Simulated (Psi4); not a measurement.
Run report: CClO (charge +1), excited-state calculation

System: CClO, charge +1.
Method: TDDFT (PBE0)/cc-pVTZ, RKS (Psi4 1.11).

The geometry was optimised with PBE0/cc-pVTZ.

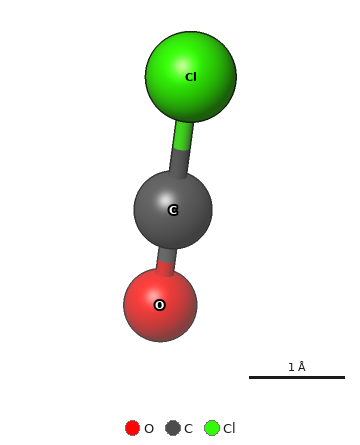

Figure 1. The input geometry (ball-and-stick view, seen at an oblique angle). Bond lengths as drawn: C–Cl 1.56 Å and C–O 1.12 Å.

Results in brief

- outcome: converged
- total energy: −572.949408 hartree
- basis functions: 94
- HOMO: −18.69 eV
- LUMO: −8.93 eV
- lowest excitation: 7.43 eV
- hardware: 1 thread of Intel Xeon @ 2.50GHz (Skylake/Cascade Lake), 189 GiB of memory available, shared host
- wall time: 39 s
- peak memory: 0.47 GiB

Input (cclo.py)
```python
import psi4

psi4.set_memory('1600 MB')
psi4.set_num_threads(1)
psi4.set_output_file('cclo.out', False)

with open('cclo.xyz') as f:
    atoms = ''.join(f.readlines()[2:])
m = psi4.geometry('1 1\n' + atoms + '')

psi4.set_options({
    'basis': 'cc-pVTZ',
    'save_jk': True,
})

from psi4.driver.procrouting.response.scf_response import tdscf_excitations
energy_value, wavefunction = psi4.energy("pbe0", molecule=m, return_wfn=True)
states = tdscf_excitations(wavefunction, states=4, tda=False)
for k, s in enumerate(states, 1):
    print(f"root {k}: {s['EXCITATION ENERGY'] * 27.211386:.4f} eV  f = {s['OSCILLATOR STRENGTH (LEN)']:.4f}  {s['SYMMETRY']}")
print('E =', round(energy_value, 9))
```

File cclo.xyz
```
3
CClO
O     -0.686977     1.041215    -0.259661
C     -0.083245     0.126494    -0.031429
Cl     0.759294    -1.149328     0.287160
```

Launch command:
```bash
python cclo.py
```

Output
```
Psi4 1.11 release

   => Loading Basis Set <=

    Name: CC-PVTZ
    Role: ORBITAL
    Keyword: BASIS

         ---------------------------------------------------------
                                   SCF
                              RKS Reference
                        1 Threads,   1525 MiB Core
         ---------------------------------------------------------

  ==> Geometry <==

    Molecular point group: cs
    Full point group: C1

    Geometry (in Angstrom), charge = 1, multiplicity = 1:

       Center              X                  Y                   Z               Mass
    ------------   -----------------  -----------------  -----------------  -----------------
         O           -0.972380662245     1.397473901724     0.000000000000    15.994914619570
         C           -0.333103009677     0.478441386295     0.000000000000    12.000000000000
         CL           0.559079875003    -0.803394170011     0.000000000000    34.968852682000

  Running in cs symmetry.

  Rotational constants: A = 53901257.98909  B =      0.20083  C =      0.20083 [cm^-1]
  Rotational constants: A = 1615919062184.04492  B =   6020.75010  C =   6020.75008 [MHz]
  Nuclear repulsion =   84.091152954792051

  Charge       = 1
  Multiplicity = 1
  Electrons    = 30
  Nalpha       = 15
  Nbeta        = 15

  ==> Algorithm <==

  SCF Algorithm Type is DF.
  DIIS enabled.
  MOM disabled.
  Fractional occupation disabled.
  Guess Type is SAD.
  Energy threshold   = 1.00e-06
  Density threshold  = 1.00e-06
  Integral threshold = 1.00e-12

  ==> Primary Basis <==

  Basis Set: CC-PVTZ
    Blend: CC-PVTZ
    Number of shells: 32
    Number of basis functions: 94
    Number of Cartesian functions: 109
    Spherical Harmonics?: true
    Max angular momentum: 3

  ==> DFT Potential <==

   => LibXC <=

    Version 7.1.2

   => Composite Functional: PBE0 <=

    PBE0 Hyb-GGA Exchange-Correlation Functional

    Deriv               =              1
    GGA                 =           TRUE
    Meta                =          FALSE

    Exchange Hybrid     =           TRUE
    MP2 Hybrid          =          FALSE

   => Exchange Functionals <=

    0.7500   Perdew, Burke & Ernzerhof

   => Exact (HF) Exchange <=

    0.2500               HF

   => Correlation Functionals <=

    1.0000   Perdew, Burke & Ernzerhof

   => LibXC Density Thresholds  <==

    XC_HYB_GGA_XC_PBEH:  1.00E-15

   => Molecular Quadrature <=

    Radial Scheme          =       TREUTLER
    Pruning Scheme         =           NONE
    Nuclear Scheme         =       TREUTLER

    Blocking Scheme        =         OCTREE
    BS radius alpha        =              1
    Pruning alpha          =              1
    Radial Points          =             75
    Spherical Points       =            302
    Total Points           =          63482
    Total Blocks           =            543
    Max Points             =            256
    Max Functions          =             94
    Weights Tolerance      =       1.00E-15

   => Loading Basis Set <=

    Name: (CC-PVTZ AUX)
    Role: JKFIT
    Keyword: DF_BASIS_SCF

  ==> Integral Setup <==

  DFHelper Memory: AOs need 0.021 GiB; user supplied 0.963 GiB.
  SCF_SUBTYPE=INCORE selected. In-core MEM_DF algorithm will be used.
  Using in-core AOs.

  ==> MemDFJK: Density-Fitted J/K Matrices <==

    J tasked:                   Yes
    K tasked:                   Yes
    wK tasked:                   No
    Memory [MiB]:               985
    Algorithm:                 Core
    Schwarz Cutoff:           1E-12
    Mask sparsity (%):       0.0000
    Fitting Condition:        1E-10

   => Auxiliary Basis Set <=

  Basis Set: (CC-PVTZ AUX)
    Blend: CC-PVTZ-JKFIT
    Number of shells: 87
    Number of basis functions: 279
    Number of Cartesian functions: 337
    Spherical Harmonics?: true
    Max angular momentum: 4

  Cached 100.0% of DFT collocation blocks in 0.155 [GiB].

  Minimum eigenvalue in the overlap matrix is 1.6894807745E-03.
  Reciprocal condition number of the overlap matrix is 3.8199751543E-04.
    Using symmetric orthogonalization.

  ==> Pre-Iterations <==

  SCF Guess: Superposition of Atomic Densities via on-the-fly atomic UHF (no occupation information).

   -------------------------
    Irrep   Nso     Nmo
   -------------------------
     A'        63      63
     A"        31      31
   -------------------------
    Total      94      94
   -------------------------

  ==> Iterations <==

                           Total Energy        Delta E     RMS |[F,P]|

   @DF-RKS iter SAD:  -573.21820062827101   -5.73218e+02   0.00000e+00
   @DF-RKS iter   1:  -572.85454760439916    3.63653e-01   6.98623e-03 DIIS/ADIIS
   @DF-RKS iter   2:  -572.35658166675898    4.97966e-01   1.72356e-02 DIIS/ADIIS
   @DF-RKS iter   3:  -572.94555454466035   -5.88973e-01   1.25901e-03 DIIS/ADIIS
   @DF-RKS iter   4:  -572.94701903784414   -1.46449e-03   9.77124e-04 DIIS/ADIIS
   @DF-RKS iter   5:  -572.94937914378431   -2.36011e-03   1.10759e-04 DIIS/ADIIS
   @DF-RKS iter   6:  -572.94940762486203   -2.84811e-05   1.54700e-05 DIIS
   @DF-RKS iter   7:  -572.94940810245839   -4.77596e-07   2.49953e-06 DIIS
   @DF-RKS iter   8:  -572.94940811579306   -1.33347e-08   6.06133e-07 DIIS
  Energy and wave function converged.

  ==> Post-Iterations <==

   Electrons on quadrature grid:
      Ntotal   =   30.0000014793 ; deviation = 1.479e-06

    Orbital Energies [Eh]
    ---------------------

    Doubly Occupied:

       1Ap  -102.129307     2Ap   -19.623258     3Ap   -10.729073
       4Ap    -9.928807     5Ap    -7.665443     1App   -7.654817
       6Ap    -7.654817     7Ap    -1.504492     8Ap    -1.285865
       9Ap    -0.914651    10Ap    -0.842384     2App   -0.816416
      11Ap    -0.816416     3App   -0.686687    12Ap    -0.686687

    Virtual:

      13Ap    -0.328214     4App   -0.328214    14Ap    -0.278627
      15Ap    -0.103326    16Ap    -0.003144     5App    0.039935
      17Ap     0.039935     6App    0.100575    18Ap     0.100575
      19Ap     0.104526     7App    0.105120    20Ap     0.105121
      21Ap     0.240012     8App    0.240012    22Ap     0.298682
      23Ap     0.387522    24Ap     0.390868     9App    0.390868
      25Ap     0.446097    10App    0.446097    26Ap     0.536461
      27Ap     0.804878    11App    0.866418    28Ap     0.866418
      29Ap     0.939278    12App    1.226155    30Ap     1.226155
      31Ap     1.315134    13App    1.541229    32Ap     1.541229
      14App    1.582550    33Ap     1.582550    34Ap     1.622268
      15App    1.622268    35Ap     1.665264    36Ap     1.726309
      16App    1.734718    37Ap     1.734718    17App    1.759887
      38Ap     1.759888    18App    1.782059    39Ap     1.782059
      40Ap     1.931896    19App    1.931896    41Ap     2.045500
      42Ap     2.287946    20App    2.287947    43Ap     2.308564
      21App    2.310968    44Ap     2.310968    45Ap     2.565440
      22App    2.565441    46Ap     2.665330    47Ap     2.716264
      23App    2.716265    24App    2.817677    48Ap     2.817677
      49Ap     3.441863    25App    3.441863    50Ap     3.445646
      51Ap     3.930284    26App    3.930342    52Ap     3.930394
      53Ap     4.457578    27App    4.810797    54Ap     4.810797
      55Ap     5.248491    28App    5.248491    56Ap     5.433900
      57Ap     5.966739    29App    5.966748    58Ap     6.158994
      30App    6.316799    59Ap     6.316799    31App    6.525040
      60Ap     6.525040    61Ap     6.808610    62Ap     7.563130
      63Ap    14.195179

    Final Occupation by Irrep:
             Ap   App
    DOCC [    12,    3 ]
    NA   [    12,    3 ]
    NB   [    12,    3 ]

  @DF-RKS Final Energy:  -572.94940811579306

   => Energetics <=

    Nuclear Repulsion Energy =             84.0911529547920509
    One-Electron Energy =                -945.8948339472209454
    Two-Electron Energy =                 320.3079645713056607
    DFT Exchange-Correlation Energy =     -31.4536916946698071
    Empirical Dispersion Energy =           0.0000000000000000
    VV10 Nonlocal Energy =                  0.0000000000000000
    Total Energy =                       -572.9494081157930623

Computation Completed

Properties will be evaluated at   0.000000,   0.000000,   0.000000 [a0]

Properties computed using the SCF density matrix

 Multipole Moments:

 ------------------------------------------------------------------------------------
     Multipole            Electronic (a.u.)      Nuclear  (a.u.)        Total (a.u.)
 ------------------------------------------------------------------------------------

 L = 1.  Multiply by 2.5417464519 to convert [e a0] to [Debye]
 Dipole X            :          0.7244332           -0.5164725            0.2079607
 Dipole Y            :         -1.0412360            0.7421685           -0.2990675
 Dipole Z            :          0.0000000            0.0000000            0.0000000
 Magnitude           :                                                    0.3642650

 ------------------------------------------------------------------------------------

	total time  =          8 seconds =       0.13 minutes

******************************************************************************************
**********                               WARNING                                **********
**********       The names of excited state variables changed between 1.5       **********
**********     and 1.6. For a quick solution, remove the symmetry specifier     **********
**********   from the variable name. For full details, see 'Notes on Psivars'   **********
**********                        in the documentation.                         **********
******************************************************************************************

         ---------------------------------------------------------
                         TDSCF excitation energies
         ---------------------------------------------------------

  ==> Options <==

     Residual threshold  : 1.0000e-04
     Initial guess       : denominators
     Reference           : RHF
     Solver type         : RPA (Hamiltonian)

  ==> Requested Excitations <==

      2 singlet states with Ap symmetry
      2 singlet states with App symmetry

  ==> Seeking the lowest 2 singlet states with Ap symmetry

                        Generalized Hamiltonian Solver

  ==> Options <==

    Max number of iterations        = 60
    Eigenvector tolerance           = 1.0000e-04
    Max number of expansion vectors = 400

  => Iterations <=
                              Max[D[value]]     Max[|R|]   # vectors
  HamiltonianSolver iter   1:   3.40393e-01  1.93551e-01      8
  HamiltonianSolver iter   2:   7.15141e-03  7.02550e-02     12
  HamiltonianSolver iter   3:   4.44065e-04  1.89172e-02     16
  HamiltonianSolver iter   4:   2.85108e-05  5.71569e-03     20
  HamiltonianSolver iter   5:   1.78045e-06  1.71822e-03     24
  HamiltonianSolver iter   6:   1.65903e-07  4.88886e-04     26
  HamiltonianSolver iter   7:   1.11629e-08  1.07593e-04     28
  HamiltonianSolver iter   8:   6.54538e-10  4.92141e-05     30      Converged

  ==> Seeking the lowest 2 singlet states with App symmetry

                        Generalized Hamiltonian Solver

  ==> Options <==

    Max number of iterations        = 60
    Eigenvector tolerance           = 1.0000e-04
    Max number of expansion vectors = 400

  => Iterations <=
                              Max[D[value]]     Max[|R|]   # vectors
  HamiltonianSolver iter   1:   2.83865e-01  9.57117e-02      8
  HamiltonianSolver iter   2:   1.44437e-03  1.30430e-02     12
  HamiltonianSolver iter   3:   1.46260e-05  2.13665e-03     16
  HamiltonianSolver iter   4:   3.46545e-07  3.57120e-04     20
  HamiltonianSolver iter   5:   9.48668e-09  5.51977e-05     24      Converged

******************************************************************************************
**********                               WARNING                                **********
**********  Length-gauge rotatory strengths are **NOT** gauge-origin invariant  **********
******************************************************************************************

                                    Excitation Energy         Total Energy        Oscillator Strength             Rotatory Strength
     #   Sym: GS->ES (Trans)        au              eV              au          au (length)    au (velocity)    au (length)    au (velocity)
    ---- -------------------- --------------- --------------- --------------- --------------- --------------- --------------- ---------------
     1     Ap->App (1 App)     0.27306         7.43025        -572.67635       0.0000          0.0000          0.0000         -0.0000
     2      Ap->Ap (1 Ap)      0.28241         7.68464        -572.66700       0.0000          0.0000          0.0000         -0.0000
     3     Ap->App (1 App)     0.28241         7.68464        -572.66700       0.0000          0.0000          0.0000         -0.0000
     4      Ap->Ap (1 Ap)      0.33277         9.05506        -572.61664       0.0001          0.0004          0.0000         -0.0000

Contributing excitations and de-excitations
Only contributions with abs(coeff) > 1.00e-01 will be printed:

Excited State    1 (1 App):   0.27306 au   166.86 nm f = 0.0000
  Sums of squares: Xssq =  1.001072e+00; Yssq =  1.071886e-03; Xssq - Yssq =  1.000000e+00
     12ap  ->   4app    -0.703644 (49.511%)
      3app  ->  13ap     0.703647 (49.512%)

Excited State    2 (1 Ap):   0.28241 au   161.34 nm f = 0.0000
  Sums of squares: Xssq =  1.000286e+00; Yssq =  2.859526e-04; Xssq - Yssq =  1.000000e+00
     12ap  ->  13ap     0.705248 (49.737%)
      3app  ->   4app    -0.705247 (49.737%)

Excited State    3 (1 App):   0.28241 au   161.34 nm f = 0.0000
  Sums of squares: Xssq =  1.000286e+00; Yssq =  2.859502e-04; Xssq - Yssq =  1.000000e+00
     12ap  ->   4app    -0.705249 (49.738%)
      3app  ->  13ap    -0.705246 (49.737%)

Excited State    4 (1 Ap):   0.33277 au   136.92 nm f = 0.0001
  Sums of squares: Xssq =  1.001777e+00; Yssq =  1.776973e-03; Xssq - Yssq =  1.000000e+00
     12ap  ->  14ap    -0.996913 (99.384%)

******************************************************************************************
**********                               WARNING                                **********
**********       The names of excited state variables changed between 1.5       **********
**********     and 1.6. For a quick solution, remove the symmetry specifier     **********
**********   from the variable name. For full details, see 'Notes on Psivars'   **********
**********                        in the documentation.                         **********
******************************************************************************************
```

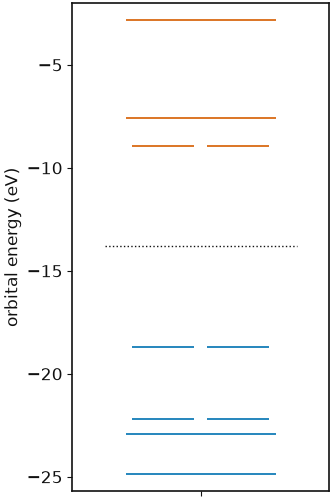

Figure 2. Orbital energies near the frontier; the dotted line parts filled from empty levels, and levels within 0.02 eV of each other stand side by side. Highest filled −18.69 eV, lowest empty −8.93 eV, 9.76 eV apart.
